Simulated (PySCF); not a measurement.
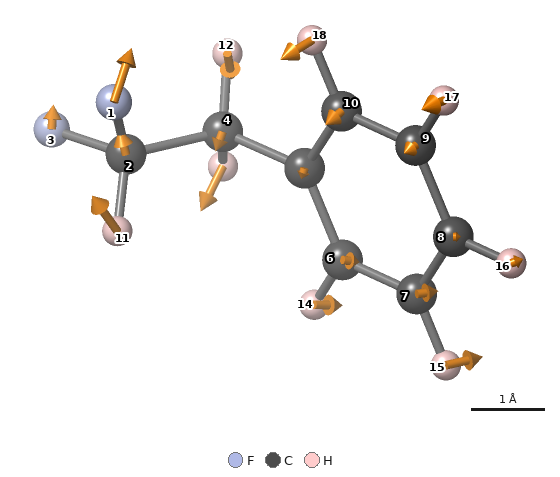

A relaxation of C8H8F2. The starting structure is drawn; orange arrows show the displacements, 3 times their true length. The two geometries are superimposed by the best rigid fit.

Style: ball-and-stick. Shown at a tilt.

The start comes from GFN2-xTB.

Level of theory: PBE0-D3(BJ)/def2-SVP geometry optimisation, gas phase in PySCF. 

Q: What did the optimiser do to the structure, and how much energy did it gain?

A: The atom that moves furthest after the best rigid fit is an F atom (0.27 Å). By element the largest moves are F 0.27 Å, H 0.25 Å, C 0.13 Å. Among the contacts that change: C–H 1.080 → 1.093 Å, C–C 1.524 → 1.512 Å, C–H 1.092 → 1.102 Å, C–C 1.389 → 1.399 Å. Bond angles that change, for instance: C–C–C 110.4° → 113.2°. After 8 geometry steps the energy has fallen by 5.49 kJ/mol. Largest force component: 0.84 eV/Å at the start, 0.006 eV/Å at the end.

Run time: the PBE0-D3(BJ)/def2-SVP geometry optimisation behind this (18 atoms in its input) needed 2.9 min (wall time) on one thread (processor not recorded).
